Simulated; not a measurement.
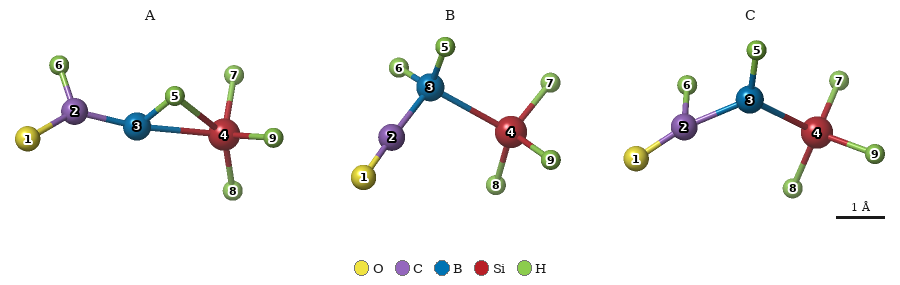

3 geometries from one relaxation of CH5BOSi, in shuffled order. A ball-and-stick model, seen at a tilt.



Computed with RKS PBE-D4/def2-SVP. (force threshold 0.03 eV/Å; at most 250 steps)

Q: Order the frames from highest to lowest energy.

A: A, C, B. They are steps 0, 9, 23, at +88.0 kcal/mol, +28.6 kcal/mol relative to the last. The largest moves after the best rigid fit, 1.24 Å, are those of H5 and H6. Largest moves by element: H 1.24 Å, O 1.11 Å, B 0.83 Å, C 0.73 Å, Si 0.28 Å. Near-neighbour distances that change, for instance: C2–H6 1.095 → 2.206 Å, Si4–H5 1.799 → 2.719 Å, B3–H6 2.072 → 1.227 Å, O1–C2 1.360 → 1.153 Å. New bonds form, among them: B3–H6 (2.07 → 1.23 Å). Bonds break, among them: C2–H6 (1.10 → 2.21 Å). Bond angles that change, for instance: C2–B3–Si4 171.0° → 106.5°, Si4–B3–H5 64.7° → 109.5°, O1–C2–B3 137.1° → 177.6°. After 23 geometry steps the energy has fallen by 88.0 kcal/mol. Largest force component: 8 eV/Å at the start, 0.0027 eV/Å at the end.

A run of the calculation behind this (9 atoms in its input) took 35 s of wall time on 2 threads of Arm Neoverse V2. Command: `dft run in.yaml --threads 2 --pin off --events-out ev --progress --plain --max-ram 4352MiB`. The host was shared, and the program was a development build.
